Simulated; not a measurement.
# Bands of ZrSe₂ along high-symmetry lines

A single layer of ZrSe₂ with a hexagonal cell, 3.2 Å from its lowest to its highest nuclei; a = 3.711 Å in the plane. The bands below were computed with PBEsol (a plane-wave cutoff of 420 eV and 6 × 6 × 1 k-points). Dots are the computed points. Zero is the top of the valence band.

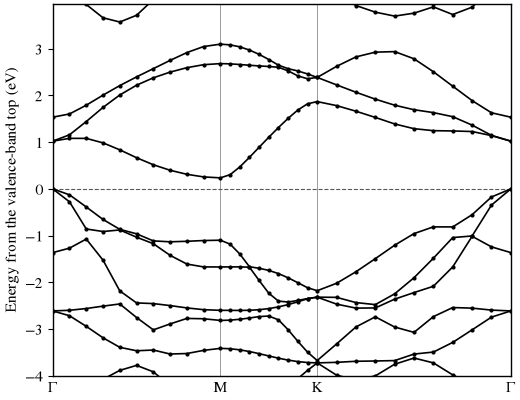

Along this path the valence-band top lies at Γ and the conduction-band bottom at M. The gap between them is 0.24 eV and indirect; the smallest vertical gap is 1.02 eV, at Γ. Gaps from PBEsol tend to fall short of measured ones, often by a third or more. Spin–orbit coupling isn't included.

| point | highest filled (eV) | lowest empty (eV) | difference (eV) |
| --- | --- | --- | --- |
| Γ | 0.00 | 1.02 | 1.02 |
| M | −1.10 | 0.24 | 1.33 |
| K | −2.18 | 1.87 | 4.05 |

Run time: 3 s on 4 threads of Arm Neoverse V1, shared host (SCF and bands, PBEsol, ZrSe2, 3 atoms, k-mesh 6×6×1, cutoff 420 eV).
